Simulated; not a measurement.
# B₂O₃ glass before and after relaxation

A B₂O₃ glass at 1.80 g/cm³. 130 atoms were held at 3000 K as a melt, then quenched to 300 K at 10 K/ps, with Guillot and Sator's pair potential (2007) with the boron terms of Wang and co-workers (2018). After that the atoms were relaxed with r²SCAN in the fixed cell. At this density r²SCAN finds a pressure of −1.8 GPa: the cell would rather shrink. The plots compare the cell that the potential left with the relaxed one, as smoothed shares.

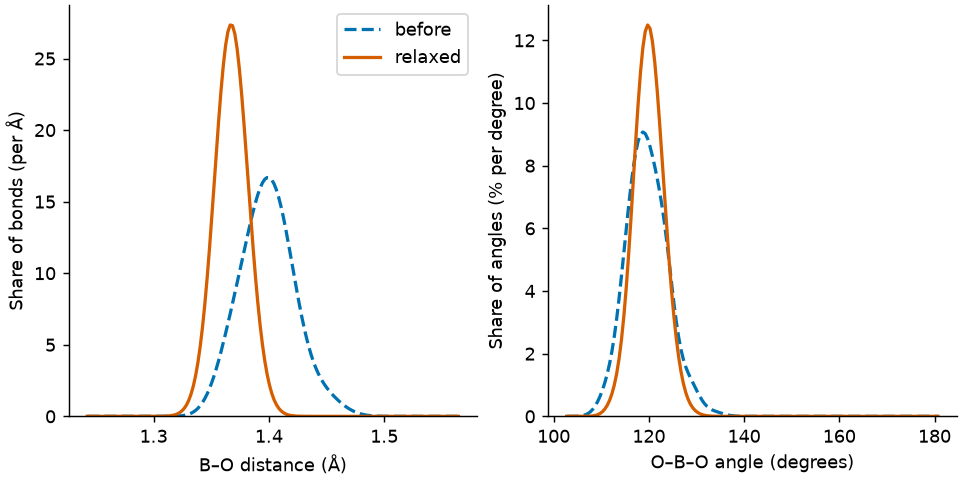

The mean B–O bond goes from 1.399 to 1.367 Å, and its spread from 0.022 to 0.008 Å. The O–B–O angles average 119.7° before and 120.0° after, with standard deviations of 4.0° and 2.6°. The relaxation frees 139 meV per atom; the start was a snapshot at 300 K, so about 39 meV of it is heat, and part of the first spread is thermal motion. No B atom changes its number of O neighbours.

Values given without a source come from calculations.

Run times and hardware (r2SCAN, B2O3, 130 atoms, k-mesh 1×1×1, cutoff 500 eV), all on 4 threads of Arm Neoverse V2, shared host:

| run | wall time |
| --- | --- |
| SCF and DOS | 76 s |
| relaxation of atoms | 28 min |
